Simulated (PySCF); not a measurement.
```yaml
atoms:
  - { symbol: C, position_ang: [2.5624, 1.4288, 0.5753] }
  - { symbol: N, position_ang: [1.5189, 0.6496, -0.0381] }
  - { symbol: B, position_ang: [1.1553, -0.7019, 0.1690] }
  - { symbol: N, position_ang: [1.9759, -1.5739, 0.9196] }
  - { symbol: N, position_ang: [-0.0343, -1.2067, -0.4976] }
  - { symbol: C, position_ang: [0.0041, -2.5997, -0.9162] }
  - { symbol: B, position_ang: [-1.1902, -0.4553, -0.8545] }
  - { symbol: N, position_ang: [-1.6778, 0.6598, -0.1492] }
  - { symbol: C, position_ang: [-1.2504, 1.0921, 1.1589] }
  - { symbol: C, position_ang: [-2.7587, 1.4755, -0.6482] }
  - { symbol: H, position_ang: [3.1506, 1.9594, -0.1813] }
  - { symbol: H, position_ang: [3.2339, 0.7781, 1.1312] }
  - { symbol: H, position_ang: [2.1584, 2.1734, 1.2736] }
  - { symbol: H, position_ang: [0.8973, 1.2012, -0.6061] }
  - { symbol: H, position_ang: [2.8601, -1.3099, 1.3115] }
  - { symbol: H, position_ang: [1.7449, -2.5357, 1.0796] }
  - { symbol: H, position_ang: [1.0130, -2.8883, -1.2178] }
  - { symbol: H, position_ang: [-0.6692, -2.7564, -1.7589] }
  - { symbol: H, position_ang: [-0.3164, -3.2668, -0.1061] }
  - { symbol: H, position_ang: [-1.8249, -0.8088, -1.7857] }
  - { symbol: H, position_ang: [-2.1165, 1.1589, 1.8292] }
  - { symbol: H, position_ang: [-0.7795, 2.0824, 1.1230] }
  - { symbol: H, position_ang: [-0.5400, 0.3799, 1.5670] }
  - { symbol: H, position_ang: [-2.4380, 2.5183, -0.7642] }
  - { symbol: H, position_ang: [-3.6100, 1.4630, 0.0436] }
  - { symbol: H, position_ang: [-3.0900, 1.1057, -1.6146] }
```

Geometry: GFN2-xTB.

These are results of PBE0/pcSseg-1, SCF density, gas phase, non-relativistic in PySCF, not measurements.

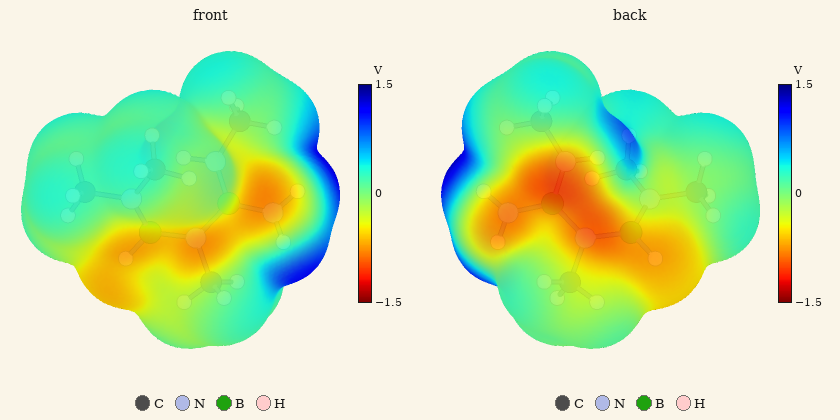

C4H16B2N4. The molecular electrostatic potential painted on the density surface at 0.001 e/bohr³, seen from the front and from behind; red is negative and blue positive.

**Which sites attract a positive test charge, and which a negative one?**

A positive charge is drawn to the negative regions and a negative charge to the positive ones. The most negative region (about −1.0 V, or −23 kcal/mol for a unit charge) lies over N2 and N5, the most positive (about +1.2 V, or +28 kcal/mol for a unit charge) over H15.

The PBE0/pcSseg-1 NMR shielding run behind this (26 atoms in its input) took 2.1 min on one thread of Arm Neoverse N1, with a peak memory of 1.1 GiB. The host was shared with other jobs, which can slow a run.
